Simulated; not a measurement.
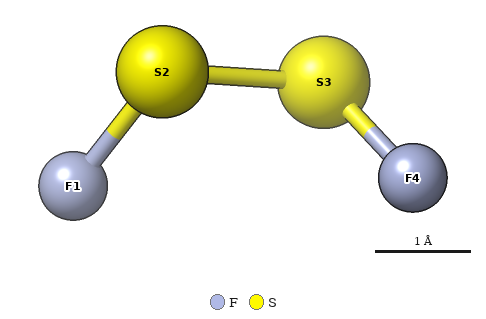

*The structure as given in the input (ball-and-stick view, seen on its broad side; atoms are numbered from 1 in the order of the input).*

## Geometry relaxation, with input and output: S$_{2}$F$_{2}$

System: S$_{2}$F$_{2}$ (Difluorodisulfane), SMILES FSSF.
Method: B97M-V/pcseg-1, RKS.

The geometry comes from this level: PBE0-D4/def2-TZVP. Figures and captions count atoms from 1; the log counts them from 0 in places.

**The input**
```yaml
crystal:
  periodic: [false, false, false]
  atoms:
    - {symbol: F, position_ang: [-1.783750, -0.199930, -0.621590]}
    - {symbol: S, position_ang: [-0.467670, 0.764150, -0.632370]}
    - {symbol: S, position_ang: [1.044990, -0.276390, -0.184720]}
    - {symbol: F, position_ang: [1.206410, -0.287820, 1.438680]}
basis:
  gaussian:
    orbitals: pcseg-1.json
hamiltonian:
  xc: {name: B97M-V}
relax:
  f_tol: 0.002
```

Hardware: 1 thread of Arm Neoverse V1, 24 GiB of memory available, shared host.

Run as:
```bash
dft run run.yaml --threads 1 --pin off --max-ram 3480MiB --events-out events.jsonl --progress --plain --runs-dir runs
```

**Output**
```
The last accepted step is kept in runs//last_step.txt (removed where the run ends without a failure and the disk answers)
Functional definition: B97M-V
  name "B97M-V"
  parameter cx00 = 1.000
  parameter cx01 = 1.308
  parameter cx02 = 1.901
  parameter cx10 = 0.416
  parameter cx11 = 3.070
  parameter css00 = 1.000
  parameter css02 = -1.855
  parameter css10 = -5.668
  parameter css32 = -20.497
  parameter css42 = -20.364
  parameter cos00 = 1.000
  parameter cos01 = 1.573
  parameter cos03 = -6.298
  parameter cos10 = 2.535
  parameter cos32 = -6.427
  parameter b = 6.0
  parameter c = 0.01
  gx(w, u) = cx00 + cx01*u + cx02*u^2 + (cx10 + cx11*u)*w
  gss(w, u) = css00 + css02*u^2 + css10*w + (css32*w^3 + css42*w^4)*u^2
  gos(w, u) = cos00 + cos01*u + cos03*u^3 + cos10*w + cos32*w^3*u^2
  exchange = spin_sum(e_x_unif_s*gx(b97_w, b97_u_x))
  correlation = spin_sum(e_c_pw_mod_same_spin*gss(b97_w, b97_u_same))
      + integral(e_c_pw_mod_opposite_spin*gos(b97_w_opposite, b97_u_opposite)) + vv10(b, c)
718 factors; their error is unknown
mean field evaluation 1: about -27090.4233 eV, gradient 3.8e1 eV
mean field evaluation 2: about -27082.1553 eV, gradient 8.0e1 eV
mean field evaluation 4: about -27092.5771 eV, gradient 1.7e0 eV
mean field evaluation 8: about -27092.5546 eV, gradient 1.6e-2 eV
mean field -27092.55461899 eV, -995.6330182547 hartree, gradient 5.3e-5 eV, S^2 0.000000; 0 other end points of the search recorded, 0 dependent functions left out
the calculation of the forces begins
reference -27092.55465731 eV, -995.6330196630 hartree; 25, 25 occupied and 39, 39 virtual orbitals, 718 factors
relax step   1: F+E_penalty+E_count = -27092.55461899 eV  Δ(F+E_penalty+E_count) = +0.000e0 eV  max|allowed force component| = 1.560e0 eV/Å  Δτ_max = 0.0000 Å  (26 SCF iters, accepted)
these checks for a lower state are left out or cut short: starts, cluster_reference, orbital_swaps, neighbouring_geometries, increment
718 factors; their error is unknown
mean field evaluation 16: about -27092.6469 eV, gradient 2.3e-2 eV
mean field -27092.61652458 eV, -995.6352932431 hartree, gradient 1.3e-5 eV, S^2 0.000000; 0 other end points of the search recorded, 0 dependent functions left out
the calculation of the forces begins
reference -27092.61656292 eV, -995.6352946523 hartree; 25, 25 occupied and 39, 39 virtual orbitals, 718 factors
relax step   2: F+E_penalty+E_count = -27092.61652458 eV  Δ(F+E_penalty+E_count) = -6.191e-2 eV  max|allowed force component| = 9.603e-1 eV/Å  Δτ_max = 0.0221 Å  (29 SCF iters, accepted)
these checks for a lower state are left out or cut short: starts, cluster_reference, orbital_swaps, neighbouring_geometries, increment
718 factors; their error is unknown
mean field -27092.62996112 eV, -995.6357870270 hartree, gradient 9.6e-6 eV, S^2 0.000000; 0 other end points of the search recorded, 0 dependent functions left out
the calculation of the forces begins
reference -27092.62999941 eV, -995.6357884342 hartree; 25, 25 occupied and 39, 39 virtual orbitals, 718 factors
relax step   3: F+E_penalty+E_count = -27092.62996112 eV  Δ(F+E_penalty+E_count) = -1.344e-2 eV  max|allowed force component| = 3.802e-1 eV/Å  Δτ_max = 0.0860 Å  (36 SCF iters, accepted)
these checks for a lower state are left out or cut short: starts, cluster_reference, orbital_swaps, neighbouring_geometries, increment
718 factors; their error is unknown
mean field evaluation 32: about -27092.5082 eV, gradient 5.8e0 eV
mean field -27092.65252744 eV, -995.6366163239 hartree, gradient 1.1e-5 eV, S^2 0.000000; 0 other end points of the search recorded, 0 dependent functions left out
the calculation of the forces begins
reference -27092.65256570 eV, -995.6366177300 hartree; 25, 25 occupied and 39, 39 virtual orbitals, 718 factors
relax step   4: F+E_penalty+E_count = -27092.65252744 eV  Δ(F+E_penalty+E_count) = -2.257e-2 eV  max|allowed force component| = 2.650e-1 eV/Å  Δτ_max = 0.0980 Å  (28 SCF iters, accepted)
these checks for a lower state are left out or cut short: starts, cluster_reference, orbital_swaps, neighbouring_geometries, increment
718 factors; their error is unknown
mean field -27092.65612887 eV, -995.6367486742 hartree, gradient 8.5e-6 eV, S^2 0.000000; 0 other end points of the search recorded, 0 dependent functions left out
the calculation of the forces begins
reference -27092.65616714 eV, -995.6367500804 hartree; 25, 25 occupied and 39, 39 virtual orbitals, 718 factors
relax step   5: F+E_penalty+E_count = -27092.65612887 eV  Δ(F+E_penalty+E_count) = -3.601e-3 eV  max|allowed force component| = 9.667e-2 eV/Å  Δτ_max = 0.0180 Å  (31 SCF iters, accepted)
these checks for a lower state are left out or cut short: starts, cluster_reference, orbital_swaps, neighbouring_geometries, increment
718 factors; their error is unknown
mean field -27092.65638910 eV, -995.6367582374 hartree, gradient 1.7e-5 eV, S^2 0.000000; 0 other end points of the search recorded, 0 dependent functions left out
the calculation of the forces begins
reference -27092.65642736 eV, -995.6367596434 hartree; 25, 25 occupied and 39, 39 virtual orbitals, 718 factors
relax step   6: F+E_penalty+E_count = -27092.65638910 eV  Δ(F+E_penalty+E_count) = -2.602e-4 eV  max|allowed force component| = 4.119e-2 eV/Å  Δτ_max = 0.0026 Å  (30 SCF iters, accepted)
these checks for a lower state are left out or cut short: starts, cluster_reference, orbital_swaps, neighbouring_geometries, increment
718 factors; their error is unknown
mean field -27092.65641430 eV, -995.6367591634 hartree, gradient 1.7e-5 eV, S^2 0.000000; 0 other end points of the search recorded, 0 dependent functions left out
the calculation of the forces begins
reference -27092.65645255 eV, -995.6367605691 hartree; 25, 25 occupied and 39, 39 virtual orbitals, 718 factors
relax step   7: F+E_penalty+E_count = -27092.65641430 eV  Δ(F+E_penalty+E_count) = -2.520e-5 eV  max|allowed force component| = 1.924e-2 eV/Å  Δτ_max = 0.0013 Å  (24 SCF iters, accepted)
these checks for a lower state are left out or cut short: starts, cluster_reference, orbital_swaps, neighbouring_geometries, increment
718 factors; their error is unknown
mean field evaluation 64: about -27092.6564 eV, gradient 6.6e-2 eV
mean field -27092.65643450 eV, -995.6367599056 hartree, gradient 9.4e-6 eV, S^2 0.000000; 0 other end points of the search recorded, 0 dependent functions left out
the calculation of the forces begins
reference -27092.65647275 eV, -995.6367613113 hartree; 25, 25 occupied and 39, 39 virtual orbitals, 718 factors
relax step   8: F+E_penalty+E_count = -27092.65643450 eV  Δ(F+E_penalty+E_count) = -2.020e-5 eV  max|allowed force component| = 3.741e-3 eV/Å  Δτ_max = 0.0008 Å  (24 SCF iters, accepted)
these checks for a lower state are left out or cut short: starts, cluster_reference, orbital_swaps, neighbouring_geometries, increment
718 factors; their error is unknown
mean field -27092.65643621 eV, -995.6367599687 hartree, gradient 3.2e-5 eV, S^2 0.000000; 0 other end points of the search recorded, 0 dependent functions left out
the calculation of the forces begins
reference -27092.65647446 eV, -995.6367613743 hartree; 25, 25 occupied and 39, 39 virtual orbitals, 718 factors
relax step   9: F+E_penalty+E_count = -27092.65643621 eV  Δ(F+E_penalty+E_count) = -1.716e-6 eV  max|allowed force component| = 2.064e-3 eV/Å  Δτ_max = 0.0005 Å  (20 SCF iters, accepted)
these checks for a lower state are left out or cut short: starts, cluster_reference, orbital_swaps, neighbouring_geometries, increment
718 factors; their error is unknown
mean field -27092.65643553 eV, -995.6367599437 hartree, gradient 4.7e-5 eV, S^2 0.000000; 0 other end points of the search recorded, 0 dependent functions left out
the calculation of the forces begins
reference -27092.65647378 eV, -995.6367613494 hartree; 25, 25 occupied and 39, 39 virtual orbitals, 718 factors
relax step  10: F+E_penalty+E_count = -27092.65643553 eV  Δ(F+E_penalty+E_count) = +6.801e-7 eV  max|allowed force component| = 2.001e-3 eV/Å  Δτ_max = 0.0004 Å  (20 SCF iters, rejected (line search))
these checks for a lower state are left out or cut short: starts, cluster_reference, orbital_swaps, neighbouring_geometries, increment
718 factors; their error is unknown
mean field -27092.65643656 eV, -995.6367599813 hartree, gradient 6.0e-6 eV, S^2 0.000000; 0 other end points of the search recorded, 0 dependent functions left out
the calculation of the forces begins
reference -27092.65647481 eV, -995.6367613870 hartree; 25, 25 occupied and 39, 39 virtual orbitals, 718 factors
relax step  11: F+E_penalty+E_count = -27092.65643656 eV  Δ(F+E_penalty+E_count) = -3.438e-7 eV  max|allowed force component| = 3.726e-4 eV/Å  Δτ_max = 0.0002 Å  (20 SCF iters, accepted)
718 factors; their error is unknown
mean field evaluation 96: about -27092.6564 eV, gradient 6.0e-4 eV
```

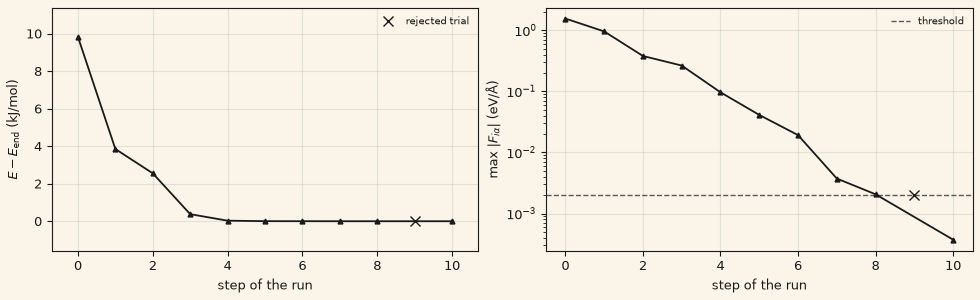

*Progress of the relaxation, step by step (the first geometry is step 0 here and step 1 in the log).*

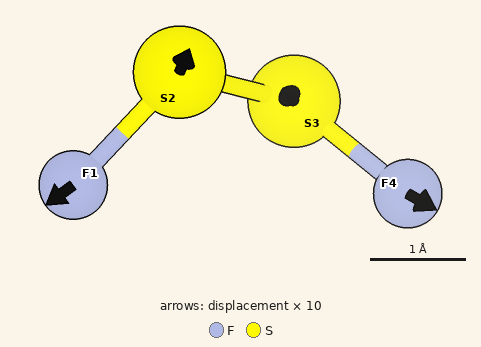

*The starting structure with the displacements as black arrows, magnified 10 times (ball-and-stick view, seen at a tilt). The two geometries are laid on each other by the best rigid fit.*

The energy falls by 9.82 kJ/mol in 10 geometry steps. The largest force component goes from 1.6 to 0.00037 eV/Å. The line search rejected the trial step at point 9 (counted from 0) and went back. The largest moves after the best rigid fit, 0.037 Å, are those of F1 and F4. Largest moves by element: F 0.037 Å, S 0.032 Å. Among the contacts that change: F1–S2 1.631 → 1.694 Å, S2–S3 1.890 → 1.909 Å. (Atoms are counted from 1 in the order of the input.)

```
mean field -27092.65643656 eV, -995.6367599813 hartree, gradient 9.9e-6 eV, S^2 0.000000; 1 other end points of the search recorded, 0 dependent functions left out
the calculation of the forces begins
reference -27092.65647481 eV, -995.6367613870 hartree; 25, 25 occupied and 39, 39 virtual orbitals, 718 factors
Total energy: -27092.65647481 eV, -995.6367613870 hartree
Atom 0 at    -1.814983    -0.219673    -0.627585 Å, force    -0.000373    -0.000084    -0.000155 eV/Å
Atom 1 at    -0.457745     0.793839    -0.635494 Å, force    -0.000035     0.000199    -0.000065 eV/Å
Atom 2 at     1.056280    -0.288154    -0.211622 Å, force     0.000156    -0.000097    -0.000107 eV/Å
Atom 3 at     1.216428    -0.286001     1.474701 Å, force     0.000252    -0.000018     0.000326 eV/Å
Dipole moment:     0.218249     0.184388    -0.308889 e Å
```

**Trajectory as extended XYZ (Å, eV, eV/Å), 11 frames, from step=1 to step=11**
```
4
Properties=species:S:1:pos:R:3:forces:R:3 step=1 energy=-27092.55462
F    -1.7837   -0.1999   -0.6216   -1.2265  -0.9722   0.0073
S    -0.4677    0.7641   -0.6324    0.6441   1.4417  -0.1386
S     1.0450   -0.2764   -0.1847    0.4634  -0.5060  -1.4289
F     1.2064   -0.2878    1.4387    0.1190   0.0365   1.5601
4
Properties=species:S:1:pos:R:3:forces:R:3 step=2 energy=-27092.61653
F    -1.7973   -0.2063   -0.6378   -0.7639  -0.5837   0.0387
S    -0.4735    0.7813   -0.6234    0.7148   0.6284  -0.0467
S     1.0486   -0.2954   -0.1906   -0.0089  -0.0321  -0.9523
F     1.2222   -0.2796    1.4519    0.0580  -0.0126   0.9603
4
Properties=species:S:1:pos:R:3:forces:R:3 step=3 energy=-27092.62996
F    -1.7876   -0.2280   -0.5551    0.0364  -0.0014  -0.1983
S    -0.4486    0.8011   -0.6827    0.2103  -0.1327   0.2925
S     1.0913   -0.2581   -0.2269   -0.3802  -0.0109  -0.0520
F     1.1448   -0.3150    1.4648    0.1335   0.1450  -0.0423
4
Properties=species:S:1:pos:R:3:forces:R:3 step=4 energy=-27092.65253
F    -1.8244   -0.2192   -0.6456    0.0883   0.0784   0.0494
S    -0.4647    0.7986   -0.6259    0.1487  -0.2650   0.0067
S     1.0543   -0.3004   -0.2087   -0.1943   0.2266   0.0578
F     1.2347   -0.2790    1.4802   -0.0428  -0.0399  -0.1139
4
Properties=species:S:1:pos:R:3:forces:R:3 step=5 energy=-27092.65613
F    -1.8158   -0.2192   -0.6298   -0.0068  -0.0046   0.0059
S    -0.4603    0.7950   -0.6347    0.0967  -0.0606   0.0187
S     1.0574   -0.2905   -0.2104   -0.0864   0.0693  -0.0332
F     1.2187   -0.2853    1.4749   -0.0035  -0.0041   0.0085
4
Properties=species:S:1:pos:R:3:forces:R:3 step=6 energy=-27092.65639
F    -1.8148   -0.2194   -0.6274   -0.0129  -0.0116  -0.0009
S    -0.4586    0.7939   -0.6360    0.0412  -0.0067   0.0100
S     1.0571   -0.2883   -0.2110   -0.0296   0.0164  -0.0263
F     1.2163   -0.2862    1.4743    0.0013   0.0018   0.0172
4
Properties=species:S:1:pos:R:3:forces:R:3 step=7 energy=-27092.65641
F    -1.8141   -0.2200   -0.6273   -0.0035   0.0027   0.0001
S    -0.4580    0.7946   -0.6351    0.0185  -0.0186   0.0010
S     1.0565   -0.2890   -0.2119   -0.0177   0.0192  -0.0020
F     1.2156   -0.2856    1.4743    0.0028  -0.0034   0.0009
4
Properties=species:S:1:pos:R:3:forces:R:3 step=8 energy=-27092.65643
F    -1.8145   -0.2198   -0.6272   -0.0037  -0.0010  -0.0008
S    -0.4577    0.7940   -0.6355    0.0031  -0.0002  -0.0003
S     1.0563   -0.2882   -0.2118   -0.0013   0.0017  -0.0023
F     1.2158   -0.2860    1.4745    0.0019  -0.0005   0.0034
4
Properties=species:S:1:pos:R:3:forces:R:3 step=9 energy=-27092.65644
F    -1.8148   -0.2197   -0.6275   -0.0020  -0.0009  -0.0002
S    -0.4577    0.7939   -0.6355    0.0006   0.0013  -0.0005
S     1.0563   -0.2882   -0.2116    0.0007  -0.0002  -0.0013
F     1.2163   -0.2860    1.4746    0.0007  -0.0002   0.0021
4
Properties=species:S:1:pos:R:3:forces:R:3 step=10 energy=-27092.65644 accepted=F
F    -1.8151   -0.2196   -0.6274    0.0005  -0.0006  -0.0011
S    -0.4577    0.7938   -0.6358    0.0004   0.0010   0.0020
S     1.0565   -0.2879   -0.2116   -0.0013  -0.0017  -0.0008
F     1.2163   -0.2862    1.4748    0.0003   0.0013  -0.0001
4
Properties=species:S:1:pos:R:3:forces:R:3 step=11 energy=-27092.65644
F    -1.8150   -0.2197   -0.6276   -0.0004  -0.0001  -0.0002
S    -0.4577    0.7938   -0.6355    0.0000   0.0002  -0.0001
S     1.0563   -0.2882   -0.2116    0.0002  -0.0001  -0.0001
F     1.2164   -0.2860    1.4747    0.0003   0.0000   0.0003
```

**Summary**

| quantity | value |
| --- | --- |
| outcome | converged |
| total energy | −995.636761 hartree |
| basis functions | 64 |
| largest force | 0.000 eV/Å |
| SCF solution under orbital rotations | stable |
| dipole moment | 2.02 D |
| wall time | 73 s |
| peak memory | 0.14 GiB |
